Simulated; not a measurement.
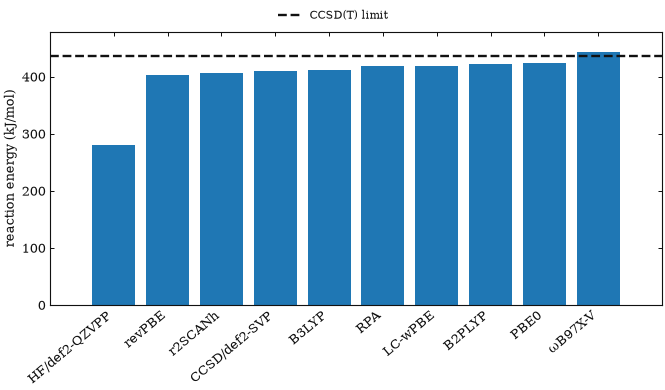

Electronic reaction energy of C₃H₁₀Ge (C[CH](C)[GeH3]) → C₂H₈Ge (C[CH2][GeH3]) + CH₂ ([CH2]) [triplet] (SMILES in brackets) at several levels (functionals in def2-TZVPP unless a basis is named), isolated molecules at PBE0-D4 triple-zeta geometries, minima by their frequencies, no zero-point or thermal terms. The line is frozen-core CCSD(T) at the basis limit (MP2 extrapolated from triple and quadruple zeta, plus CCSD(T) less MP2 in a smaller set). RPA and B2PLYP hold a correlation term that converges slowly with the basis, so part of the distance to the limit is basis error. No dispersion term is added to revPBE, r2SCANh, B3LYP, LC-wPBE, B2PLYP and PBE0. The distance of CCSD/def2-SVP to the limit includes basis error. The limit lies 11.8 kJ/mol from CCSD(T)/def2-TZVPP, so the line itself is uncertain by a part of that.

Question: What range do the values span, the line included?

Answer: From 280.7 kJ/mol (HF/def2-QZVPP) to 443.7 kJ/mol (ωB97X-V).

Question: Give the values.

Answer:
| level | kJ/mol | less CCSD(T) limit |
| --- | --- | --- |
| HF/def2-QZVPP | 280.7 | −155.1 |
| revPBE | 403.3 | −32.5 |
| r2SCANh | 406.2 | −29.6 |
| CCSD/def2-SVP | 409.9 | −25.9 |
| B3LYP | 411.9 | −23.9 |
| RPA | 418.0 | −17.8 |
| LC-wPBE | 419.5 | −16.3 |
| B2PLYP | 421.9 | −13.9 |
| PBE0 | 423.4 | −12.5 |
| ωB97X-V | 443.7 | 7.9 |
| CCSD(T) limit | 435.8 | 0.0 |

Known limits of this run: no scalar relativity up to krypton; outer-core shells are correlated without core-valence functions, which makes the correlated values less sure; other spin states of the triplet species weren't compared here.
